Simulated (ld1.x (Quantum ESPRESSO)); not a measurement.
# Pseudopotential generation for bromine: TM, LDA (PW92), part 2 of 2

Task: generate the file, and judge it by its errors in other configurations, its logarithmic derivatives, its ghosts and its cutoff.

ld1.x (Quantum ESPRESSO) 7.5; LDA (PW92), scalar-relativistic. Earlier steps stand in the parts before.

## (3) Configuration tests

Contents of Br.test.in:

```
 &input
   title='Br', zed=35., rel=1, dft='PW', iswitch=2,
   config='[Ar] 3d10 4s2 4p5'
 /
 &test
   file_pseudo='Br.UPF', nconf=10,
   configts(1)='4s2 4p5',
   configts(2)='4s2 4p4',
   configts(3)='4s2 4p3',
   configts(4)='4s2 4p2',
   configts(5)='4s2 4p5.3',
   configts(6)='4s2 4p4.5',
   configts(7)='4s1 4p5',
   configts(8)='4s1 4p6',
   configts(9)='4s2 4p5', lsdts(9)=1,
   configts(10)='4s2 4p4', lsdts(10)=1
 /
```

On the command line:

```sh
ld1.x < Br.test.in > Br.test.out
```

Br.test.out, the pseudopotential blocks:

```text
     ---------------------- Testing the pseudopotential ----------------------

     Br
     scalar relativistic calculation

     atomic number is 35.00   valence charge is  7.00
     dft =PW   lsd =0 sic =0 latt =0  beta=0.20 tr2=1.0E-14
     mesh =1213 r(mesh) =  98.95369 xmin = -7.00 dx = 0.01250

     n l     nl             e AE (Ry)        e PS (Ry)    De AE-PS (Ry)
     1 0     4S   1( 2.00)       -1.49350       -1.49351        0.00001
     2 1     4P   1( 5.00)       -0.58817       -0.58816       -0.00001

     eps = 2.3E-17  iter =  4

     Etot =   -5206.230783 Ry,   -2603.115391 Ha,  -70834.378358 eV
     Etotps =   -26.833161 Ry,     -13.416580 Ha,    -365.083748 eV

     Ekin =       8.586454 Ry,       4.293227 Ha,     116.824656 eV
     Encl =     -59.773757 Ry,     -29.886878 Ha,    -813.263392 eV
     Ehrt =      22.413095 Ry,      11.206548 Ha,     304.945699 eV
     Ecxc =      -4.919478 Ry,      -2.459739 Ha,     -66.932914 eV
     Epseu=       6.860525 Ry,       3.430263 Ha,      93.342202 eV

     ---------------------- End of pseudopotential test ----------------------

     ---------------------- Testing the pseudopotential ----------------------

     Br
     scalar relativistic calculation

     atomic number is 35.00   valence charge is  7.00
     dft =PW   lsd =0 sic =0 latt =0  beta=0.20 tr2=1.0E-14
     mesh =1213 r(mesh) =  98.95369 xmin = -7.00 dx = 0.01250

     n l     nl             e AE (Ry)        e PS (Ry)    De AE-PS (Ry)
     1 0     4S   1( 2.00)       -2.24845       -2.24666       -0.00179
     2 1     4P   1( 4.00)       -1.29595       -1.29482       -0.00113

     eps = 4.5E-15  iter =  7

     Etot =   -5205.297027 Ry,   -2602.648514 Ha,  -70821.673965 eV
     Etotps =   -25.899729 Ry,     -12.949865 Ha,    -352.383766 eV
     dEtot_ae =       0.933756 Ry
     dEtot_ps =       0.933431 Ry,   Delta E=       0.000324 Ry

     Ekin =       8.053291 Ry,       4.026646 Ha,     109.570611 eV
     Encl =     -53.987280 Ry,     -26.993640 Ha,    -734.534361 eV
     Ehrt =      17.538375 Ry,       8.769188 Ha,     238.621749 eV
     Ecxc =      -4.277550 Ry,      -2.138775 Ha,     -58.199031 eV
     Epseu=       6.773434 Ry,       3.386717 Ha,      92.157267 eV

     ---------------------- End of pseudopotential test ----------------------

     ---------------------- Testing the pseudopotential ----------------------

     Br
     scalar relativistic calculation

     atomic number is 35.00   valence charge is  7.00
     dft =PW   lsd =0 sic =0 latt =0  beta=0.20 tr2=1.0E-14
     mesh =1213 r(mesh) =  98.95369 xmin = -7.00 dx = 0.01250

     n l     nl             e AE (Ry)        e PS (Ry)    De AE-PS (Ry)
     1 0     4S   1( 2.00)       -3.09203       -3.08684       -0.00519  !
     2 1     4P   1( 3.00)       -2.08953       -2.08641       -0.00312

     eps = 1.5E-15  iter =  8

     Etot =   -5203.610901 Ry,   -2601.805451 Ha,  -70798.733053 eV
     Etotps =   -24.215368 Ry,     -12.107684 Ha,    -329.466865 eV
     dEtot_ae =       2.619882 Ry
     dEtot_ps =       2.617793 Ry,   Delta E=       0.002089 Ry

     Ekin =       7.207046 Ry,       3.603523 Ha,      98.056862 eV
     Encl =     -47.240755 Ry,     -23.620378 Ha,    -642.743222 eV
     Ehrt =      12.873154 Ry,       6.436577 Ha,     175.148189 eV
     Ecxc =      -3.558875 Ry,      -1.779438 Ha,     -48.420966 eV
     Epseu=       6.504062 Ry,       3.252031 Ha,      88.492272 eV

     ---------------------- End of pseudopotential test ----------------------

     ---------------------- Testing the pseudopotential ----------------------

     Br
     scalar relativistic calculation

     atomic number is 35.00   valence charge is  7.00
     dft =PW   lsd =0 sic =0 latt =0  beta=0.20 tr2=1.0E-14
     mesh =1213 r(mesh) =  98.95369 xmin = -7.00 dx = 0.01250

     n l     nl             e AE (Ry)        e PS (Ry)    De AE-PS (Ry)
     1 0     4S   1( 2.00)       -4.00557       -3.99510       -0.01047  !
     2 1     4P   1( 2.00)       -2.95190       -2.94611       -0.00578  !

     eps = 9.1E-15  iter = 12

     Etot =   -5201.095810 Ry,   -2600.547905 Ha,  -70764.513492 eV
     Etotps =   -21.704261 Ry,     -10.852130 Ha,    -295.301509 eV
     dEtot_ae =       5.134973 Ry
     dEtot_ps =       5.128900 Ry,   Delta E=       0.006073 Ry

     Ekin =       6.048948 Ry,       3.024474 Ha,      82.300132 eV
     Encl =     -39.618503 Ry,     -19.809252 Ha,    -539.037200 eV
     Ehrt =       8.678869 Ry,       4.339434 Ha,     118.082026 eV
     Ecxc =      -2.798387 Ry,      -1.399194 Ha,     -38.073999 eV
     Epseu=       5.984813 Ry,       2.992407 Ha,      81.427532 eV

     ---------------------- End of pseudopotential test ----------------------

     ---------------------- Testing the pseudopotential ----------------------

     Br
     scalar relativistic calculation

     atomic number is 35.00   valence charge is  7.00
     dft =PW   lsd =0 sic =0 latt =0  beta=0.20 tr2=1.0E-14
     mesh =1213 r(mesh) =  98.95369 xmin = -7.00 dx = 0.01250

     n l     nl             e AE (Ry)        e PS (Ry)    De AE-PS (Ry)
     1 0     4S   1( 2.00)       -1.28899       -1.28928        0.00029
     2 1     4P   1( 5.30)       -0.39674       -0.39689        0.00015

     eps = 1.3E-15  iter =  9

     Etot =   -5206.378215 Ry,   -2603.189107 Ha,  -70836.384274 eV
     Etotps =   -26.980641 Ry,     -13.490321 Ha,    -367.090324 eV
     dEtot_ae =      -0.147432 Ry
     dEtot_ps =      -0.147481 Ry,   Delta E=       0.000049 Ry

     Ekin =       8.684489 Ry,       4.342244 Ha,     118.158488 eV
     Encl =     -61.294372 Ry,     -30.647186 Ha,    -833.952421 eV
     Ehrt =      23.858330 Ry,      11.929165 Ha,     324.609112 eV
     Ecxc =      -5.089778 Ry,      -2.544889 Ha,     -69.249953 eV
     Epseu=       6.860690 Ry,       3.430345 Ha,      93.344449 eV

     ---------------------- End of pseudopotential test ----------------------

     ---------------------- Testing the pseudopotential ----------------------

     Br
     scalar relativistic calculation

     atomic number is 35.00   valence charge is  7.00
     dft =PW   lsd =0 sic =0 latt =0  beta=0.20 tr2=1.0E-14
     mesh =1213 r(mesh) =  98.95369 xmin = -7.00 dx = 0.01250

     n l     nl             e AE (Ry)        e PS (Ry)    De AE-PS (Ry)
     1 0     4S   1( 2.00)       -1.85826       -1.85755       -0.00071
     2 1     4P   1( 4.50)       -0.92987       -0.92941       -0.00046

     eps = 5.1E-15  iter =  7

     Etot =   -5205.852443 Ry,   -2602.926222 Ha,  -70829.230783 eV
     Etotps =   -26.454855 Ry,     -13.227428 Ha,    -359.936639 eV
     dEtot_ae =       0.378340 Ry
     dEtot_ps =       0.378306 Ry,   Delta E=       0.000034 Ry

     Ekin =       8.359316 Ry,       4.179658 Ha,     113.734286 eV
     Encl =     -57.009885 Ry,     -28.504943 Ha,    -775.659002 eV
     Ehrt =      19.970730 Ry,       9.985365 Ha,     271.715621 eV
     Ecxc =      -4.610804 Ry,      -2.305402 Ha,     -62.733186 eV
     Epseu=       6.835789 Ry,       3.417894 Ha,      93.005643 eV

     ---------------------- End of pseudopotential test ----------------------

     ---------------------- Testing the pseudopotential ----------------------

     Br
     scalar relativistic calculation

     atomic number is 35.00   valence charge is  7.00
     dft =PW   lsd =0 sic =0 latt =0  beta=0.20 tr2=1.0E-14
     mesh =1213 r(mesh) =  98.95369 xmin = -7.00 dx = 0.01250

     n l     nl             e AE (Ry)        e PS (Ry)    De AE-PS (Ry)
     1 0     4S   1( 1.00)       -2.30894       -2.30427       -0.00467
     2 1     4P   1( 5.00)       -1.34374       -1.34139       -0.00235

     eps = 1.0E-16  iter =  9

     Etot =   -5204.338164 Ry,   -2602.169082 Ha,  -70808.627970 eV
     Etotps =   -24.942278 Ry,     -12.471139 Ha,    -339.356983 eV
     dEtot_ae =       1.892619 Ry
     dEtot_ps =       1.890882 Ry,   Delta E=       0.001736 Ry

     Ekin =       8.727029 Ry,       4.363515 Ha,     118.737280 eV
     Encl =     -53.051685 Ry,     -26.525843 Ha,    -721.804950 eV
     Ehrt =      17.218513 Ry,       8.609256 Ha,     234.269801 eV
     Ecxc =      -4.202509 Ry,      -2.101254 Ha,     -57.178047 eV
     Epseu=       6.366374 Ry,       3.183187 Ha,      86.618932 eV

     ---------------------- End of pseudopotential test ----------------------

     ---------------------- Testing the pseudopotential ----------------------

     Br
     scalar relativistic calculation

     atomic number is 35.00   valence charge is  7.00
     dft =PW   lsd =0 sic =0 latt =0  beta=0.20 tr2=1.0E-14
     mesh =1213 r(mesh) =  98.95369 xmin = -7.00 dx = 0.01250

     n l     nl             e AE (Ry)        e PS (Ry)    De AE-PS (Ry)
     1 0     4S   1( 1.00)       -1.55205       -1.55021       -0.00185
     2 1     4P   1( 6.00)       -0.63158       -0.63098       -0.00060

     eps = 6.9E-15  iter =  8

     Etot =   -5205.317840 Ry,   -2602.658920 Ha,  -70821.957134 eV
     Etotps =   -25.920748 Ry,     -12.960374 Ha,    -352.669737 eV
     dEtot_ae =       0.912943 Ry
     dEtot_ps =       0.912413 Ry,   Delta E=       0.000530 Ry

     Ekin =       9.234417 Ry,       4.617209 Ha,     125.640650 eV
     Encl =     -58.818063 Ry,     -29.409031 Ha,    -800.260512 eV
     Ehrt =      22.069797 Ry,      11.034899 Ha,     300.274889 eV
     Ecxc =      -4.848211 Ry,      -2.424106 Ha,     -65.963275 eV
     Epseu=       6.441312 Ry,       3.220656 Ha,      87.638510 eV

     ---------------------- End of pseudopotential test ----------------------

     ---------------------- Testing the pseudopotential ----------------------

     Br
     scalar relativistic calculation

     atomic number is 35.00   valence charge is  7.00
     dft =PW   lsd =1 sic =0 latt =0  beta=0.20 tr2=1.0E-14
     mesh =1213 r(mesh) =  98.95369 xmin = -7.00 dx = 0.01250

     n l     nl             e AE (Ry)        e PS (Ry)    De AE-PS (Ry)
     1 0     4S   1( 1.00)       -1.51702       -1.52238        0.00536  !
     2 1     4P   1( 3.00)       -0.61002       -0.61287        0.00285
     1 0     4S   2( 1.00)       -1.46582       -1.45920       -0.00662  !
     2 1     4P   2( 2.00)       -0.56269       -0.55905       -0.00364

     eps = 6.5E-15  iter = 13

     Etot =   -5206.242598 Ry,   -2603.121299 Ha,  -70834.539110 eV
     Etotps =   -26.846600 Ry,     -13.423300 Ha,    -365.266602 eV
     dEtot_ae =      -0.011815 Ry
     dEtot_ps =      -0.013439 Ry,   Delta E=       0.001624 Ry

     Ekin =       8.593548 Ry,       4.296774 Ha,     116.921179 eV
     Encl =     -59.791017 Ry,     -29.895509 Ha,    -813.498234 eV
     Ehrt =      22.422344 Ry,      11.211172 Ha,     305.071530 eV
     Ecxc =      -4.935454 Ry,      -2.467727 Ha,     -67.150272 eV
     Epseu=       6.863979 Ry,       3.431990 Ha,      93.389196 eV

     ---------------------- End of pseudopotential test ----------------------

     ---------------------- Testing the pseudopotential ----------------------

     Br
     scalar relativistic calculation

     atomic number is 35.00   valence charge is  7.00
     dft =PW   lsd =1 sic =0 latt =0  beta=0.20 tr2=1.0E-14
     mesh =1213 r(mesh) =  98.95369 xmin = -7.00 dx = 0.01250

     n l     nl             e AE (Ry)        e PS (Ry)    De AE-PS (Ry)
     1 0     4S   1( 1.00)       -2.29768       -2.30672        0.00904  !
     2 1     4P   1( 3.00)       -1.34317       -1.34820        0.00504  !
     1 0     4S   2( 1.00)       -2.18086       -2.16128       -0.01958  !
     2 1     4P   2( 1.00)       -1.23159       -1.21965       -0.01194  !

     eps = 3.1E-15  iter = 15

     Etot =   -5205.352399 Ry,   -2602.676200 Ha,  -70822.427344 eV
     Etotps =   -25.963539 Ry,     -12.981769 Ha,    -353.251941 eV
     dEtot_ae =       0.878383 Ry
     dEtot_ps =       0.869622 Ry,   Delta E=       0.008762 Ry

     Ekin =       8.085091 Ry,       4.042546 Ha,     110.003270 eV
     Encl =     -54.060934 Ry,     -27.030467 Ha,    -735.536474 eV
     Ehrt =      17.571406 Ry,       8.785703 Ha,     239.071159 eV
     Ecxc =      -4.350852 Ry,      -2.175426 Ha,     -59.196358 eV
     Epseu=       6.791750 Ry,       3.395875 Ha,      92.406461 eV

     ---------------------- End of pseudopotential test ----------------------
```

Energies count from the reference configuration 4s2 4p5; the error is all-electron less pseudo. Spin-polarised rows fill open shells by Hund's rule and count from the unpolarised reference.

```tsv
valence configuration	charge	ΔE all-electron (eV)	error AE − PS (meV)
4s2 4p4	+1	12.704	+4.4
4s2 4p3	+2	35.645	+28
4s2 4p2	+3	69.865	+83
4s2 4p5.3	-0.3	-2.006	+0.7
4s2 4p4.5	+0.5	5.148	+0.5
4s1 4p5	+1	25.750	+24
4s1 4p6	0	12.421	+7.2
4s2 4p5 (spin-polarised)	0	-0.161	+22
4s2 4p4 (spin-polarised)	+1	11.951	+119
```

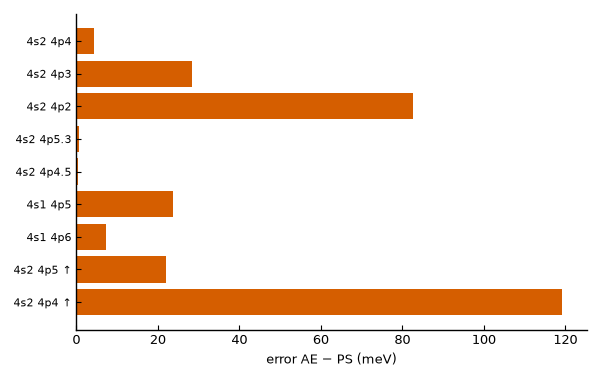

Error of the potential in each test configuration; ↑ marks spin-polarised tests.

## (4) Scattering by logarithmic derivatives

Taken from the files of the generation run. The phase is arctan(r·u′/u) with u = r·R, unwrapped, with energies in Ry. A pole is an energy at which the radial function vanishes at the test radius. The pseudo phase is shifted by a multiple of π to meet the all-electron one at the reference energy. Levels narrower than the energy grid can be missing from the poles. The last column is the largest difference on the grid between −1 and +1 Ry.

| channel | radius (bohr) | reference (Ry) | poles AE | poles PS | window around the reference with phases within 0.05 rad (Ry) | largest difference near zero (rad) |
| --- | --- | --- | --- | --- | --- | --- |
| s | 1.55 | -1.49 | 4.31 | 4.27 | the whole range | 0.002 |
| p | 1.55 | -0.59 | none | 3.38 | below 1.2 | 0.038 |

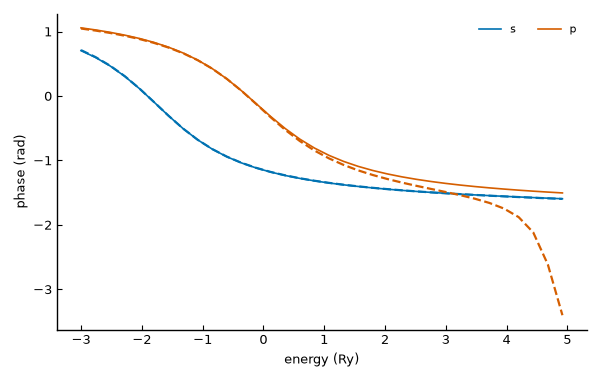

Phases by channel: all-electron solid, pseudo dashed.

## (5) Plane-wave convergence, by spherical Bessel functions

This step uses the generator's waves and projectors in a separate script. Basis: spherical Bessel functions vanishing at 20 bohr, q² up to the cutoff; potential fixed at the reference.

All-electron valence levels (Ry): 4s -1.4935, 4p -0.5882. The lowest levels of each channel (Ry) by cutoff; the last column sums, over occupied levels, occupation times the distance from the level at 400 Ry. A positive value at high cutoff is not a bound level.

```tsv
cutoff (Ry)	s #1	s #2	p #1	d #1	f #1	Σ f·Δε (mRy)
8	-1.4076	-0.0350	-0.5689	0.0709	0.1183	268.8
15	-1.4579	-0.0351	-0.5740	0.0684	0.1183	142.5
25	-1.5100	-0.7983	-0.5803	0.0546	0.1183	72.3
40	-4.2697	-1.4868	-0.5814	0.0041	0.1183	47.9
55	-5.3629	-1.4928	-0.5856	-0.0189	0.1183	14.7
60	-5.4968	-1.4932	-0.5866	-0.0222	0.1183	9.1
80	-5.6820	-1.4933	-0.5875	-0.0277	0.1183	4.1
110	-5.7131	-1.4936	-0.5880	-0.0290	0.1183	1.1
120	-5.7144	-1.4936	-0.5881	-0.0291	0.1183	0.6
160	-5.7160	-1.4936	-0.5882	-0.0291	0.1183	0.3
400	-5.7161	-1.4936	-0.5882	-0.0291	0.1183	0.0
```

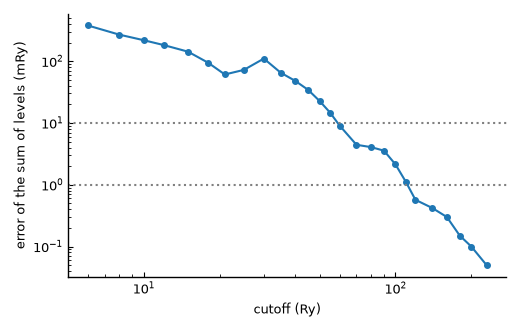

Occupation-weighted error of the valence levels against the cutoff; the dotted lines mark 10 and 1 mRy.

The sum stays within 10 mRy from 60 Ry and within 1 mRy from 120 Ry. The sum leaves out empty levels, which can need more. Ghost test: ghost state, bound below the all-electron valence or empty levels of the same l: s at -77.8 eV.

## (6) Results

This closing draws on all 2 parts.

| quantity | value |
| --- | --- |
| cutoffs for 10 and 1 mRy, occupied levels | 60 Ry and 120 Ry |
| bound ghosts | s at -77.77 eV |
| largest test error (AE − PS), unpolarised tests | +83 meV, for 4s2 4p2 |
| largest phase difference near zero energy, channels read | 0.038 rad |

In words: A bound ghost (s) makes it unfit for use: electrons can fall into a state that the atom doesn't have. The worst unpolarised test, 4s2 4p2, is off by 83 meV on 69.9 eV; by total energies transferability rates as fair. That test lies far up in energy; among those under 40 eV, nearer to bonding, the largest error is 28 meV. It counts as of middling hardness, with 60 Ry needed at the looser tolerance. The slowest occupied level is 4p: taken alone it needs 70 Ry to come within 1 mRy, against 55 Ry for 4s. Near zero energy the largest phase difference among the channels read is 0.04 rad, in the p channel. These are tests on the free atom; a crystal test is still owed.

Run time: the calculation behind this took 2.1 s on one thread of Intel Xeon Platinum 8488C. The machine was shared with other jobs.
